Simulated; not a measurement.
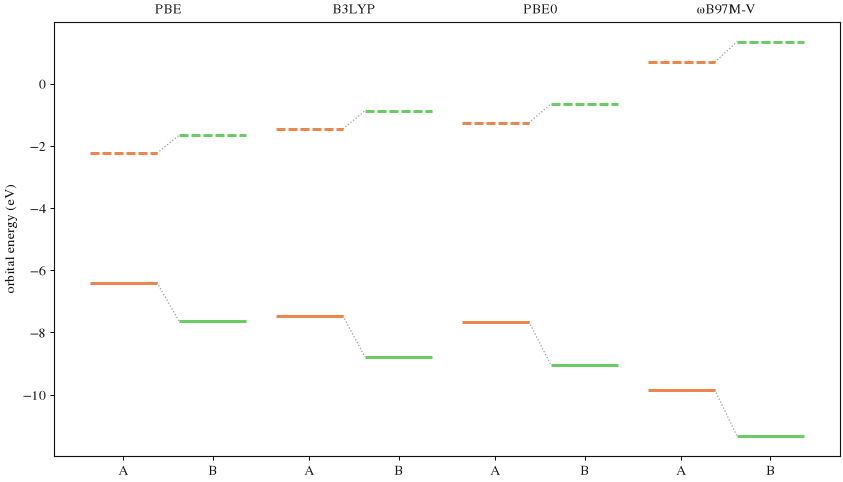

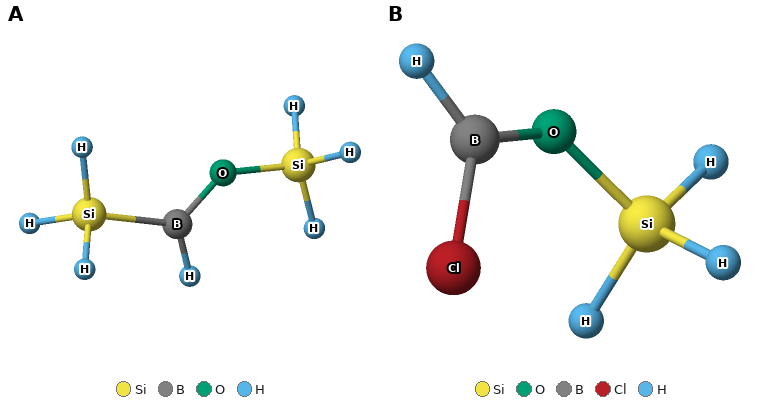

One change: A, BSi₂H₇O (SMILES [SiH3]BO[SiH3]), becomes B, BSiH₄OCl (SMILES [SiH3]OBCl). SiH₃ on B is replaced by Cl. HOMO (solid) and LUMO (dashed) computed in def2-TZVPP at PBE0-D4/def2-TZVP geometries, both minima by their frequencies, gas phase. Empty levels above zero depend strongly on the basis.

What does the change do to HOMO and LUMO?

PBE: the HOMO falls by 1.25 eV, the LUMO rises by 0.59 eV, and the separation goes from 4.15 to 5.98 eV. B3LYP: the HOMO falls by 1.33 eV, the LUMO rises by 0.59 eV, and the separation goes from 6.00 to 7.92 eV. PBE0: the HOMO falls by 1.40 eV, the LUMO rises by 0.61 eV, and the separation goes from 6.39 to 8.40 eV. ωB97M-V: the HOMO falls by 1.49 eV, the LUMO rises by 0.66 eV, and the separation goes from 10.52 to 12.67 eV.

Do the functionals agree on the effect?

They agree on the direction for both levels; the HOMO shift lies between −1.49 and −1.25 eV and the LUMO shift between 0.59 and 0.66 eV, while the separations themselves differ by up to 6.7 eV between functionals.

Caveats: one conformer of each flexible molecule.
